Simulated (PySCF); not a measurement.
**C₅H₂F₃O₂ (charge −1): excited-state calculation**

System: C₅H₂F₃O₂, charge −1.
Method: TDA PBE0/Sadlej pVTZ, vertical, gas phase, core orbitals frozen in the response (PySCF 2.14.0).

The run did not end well. The geometry comes from this level: GFN2-xTB.

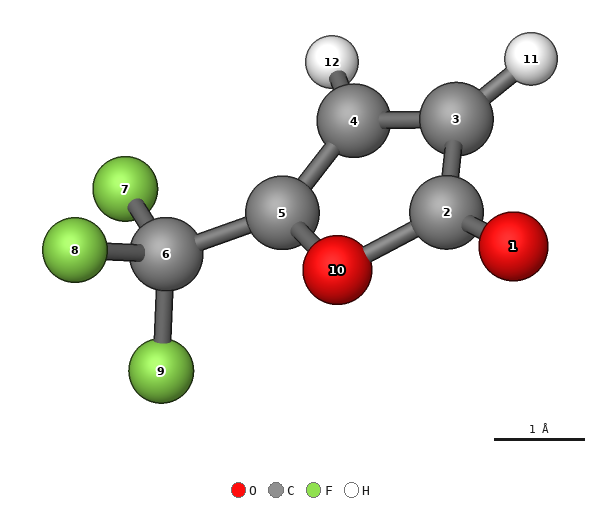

**Figure 1.** The input geometry (ball-and-stick view, seen at a tilt; atoms are numbered from 1 in the order of the input). Bond lengths as drawn: C–C 1.38 to 1.45 Å, C–F 1.35 to 1.37 Å, C–H 1.07 to 1.08 Å and C–O 1.23 to 1.39 Å.

Input file:
```
{"job": {"kind": "uv", "xc": "PBE0", "basis": "Sadlej pVTZ", "nstates": 1, "ntriplets": 0, "tda": true, "max_iter": 1, "scf": {"guess": "random", "max_cycle": 84}}, "charge": -1, "multiplicity": 1}
O      2.703136    -1.341066     0.715514
C      1.754321    -0.646496     0.350889
C      1.688530     0.612267    -0.282885
C      0.348158     0.931292    -0.464328
C     -0.394210    -0.108246     0.046447
C     -1.832108    -0.295876     0.116804
F     -2.505736     0.746492    -0.420966
F     -2.358372    -0.434185     1.376375
F     -2.325627    -1.398843    -0.532991
O      0.445684    -1.083970     0.550471
H      2.539270     1.200585    -0.565515
H     -0.061848     1.817361    -0.915842
```

The first line tells a small driver script what to run in PySCF; the rest is the geometry in Å.

Hardware: 1 CPU thread, shared host.

Run as:
```bash
OMP_NUM_THREADS=1 python <driver script> task.json out
```

The program's output:
```
final grid: 124016 points
cycle   1  E = -640.9996617361  dE =  2.060e+00  |g| = 1.229e+00  |ddm| = 7.914e+01
cycle   2  E = -638.5659526345  dE =  2.434e+00  |g| = 3.054e+00  |ddm| = 7.336e+02
cycle   3  E = -641.1217490208  dE = -2.556e+00  |g| = 8.582e-01  |ddm| = 7.334e+02
cycle   4  E = -641.2973291042  dE = -1.756e-01  |g| = 9.273e-02  |ddm| = 2.479e+00
cycle   5  E = -641.2988838686  dE = -1.555e-03  |g| = 8.236e-02  |ddm| = 2.903e+00
cycle   6  E = -641.3000846498  dE = -1.201e-03  |g| = 3.571e-02  |ddm| = 7.377e-01
cycle   7  E = -641.3003151045  dE = -2.305e-04  |g| = 1.095e-02  |ddm| = 4.111e-01
cycle   8  E = -641.3003424205  dE = -2.732e-05  |g| = 3.298e-03  |ddm| = 7.108e-02
cycle   9  E = -641.3003447933  dE = -2.373e-06  |g| = 1.225e-03  |ddm| = 3.713e-02
cycle  10  E = -641.3003450654  dE = -2.720e-07  |g| = 5.715e-04  |ddm| = 7.378e-03
cycle  11  E = -641.3003451437  dE = -7.835e-08  |g| = 9.973e-05  |ddm| = 3.002e-03
cycle  12  E = -641.3003451456  dE = -1.918e-09  |g| = 4.773e-05  |ddm| = 9.864e-04
cycle  13  E = -641.3003451460  dE = -4.097e-10  |g| = 1.350e-05  |ddm| = 3.925e-04
converged SCF energy = -641.3003451460

Static polarisability (au): isotropic 82.963, principal 56.976 79.713 112.200

Singlet excitations
state   eV       nm        f      main configurations
  1   2.8980    427.8   0.00003   H->L 0.98
```

Outcome:

- outcome: not converged
- total energy: −641.300345 hartree
- HOMO: −0.78 eV
- LUMO: 2.90 eV
- mean polarisability: 82.96 a.u.
- lowest excitation: 2.90 eV
- wall time: 1.9 min
- peak memory: 1 GiB

What went wrong:

Some settings of this run were drawn to be unusual or wrong. The run did not converge. At least one of its steps failed, so the values that rest on that step are not results. Checks after the run noted: response equations did not converge.
